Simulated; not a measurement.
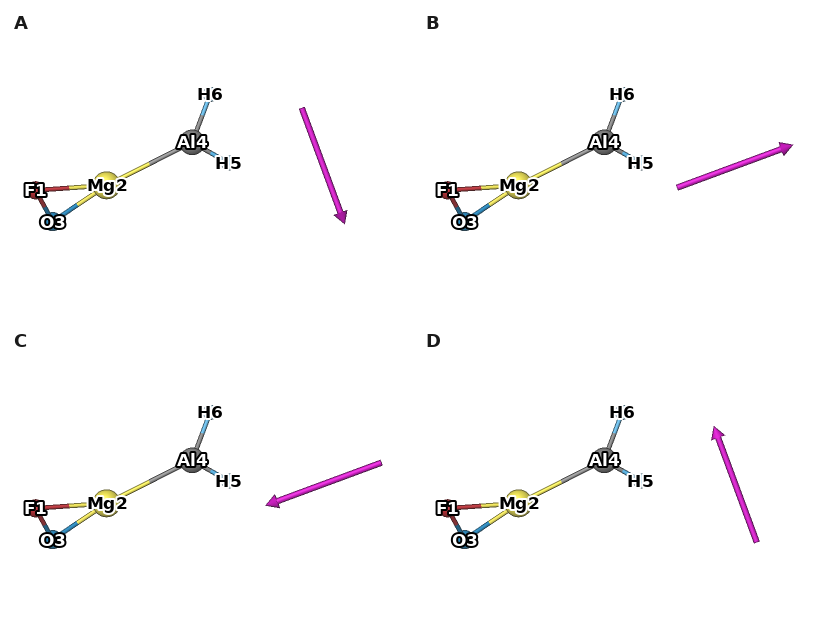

The same molecule four times, each with an arrow. The geometry was computed by an optimisation with PBE0-D4/def2-TZVP. No frequency run is at hand to confirm it as a minimum. Properties computed with RKS PBE0-D4/def2-TZVP.

### Which arrow points along the dipole moment, from the negative to the positive end?

B. The dipole moment is 1.42 D; it points from the side of F1, O3 to the side of H5, H6 (the outermost atoms at the two ends).

Cost: the PBE0-D4/def2-TZVP run behind this (6 atoms in its input) took 16 s (wall time) on 2 threads of Arm Neoverse V2. The host was shared, and the program was a development build.
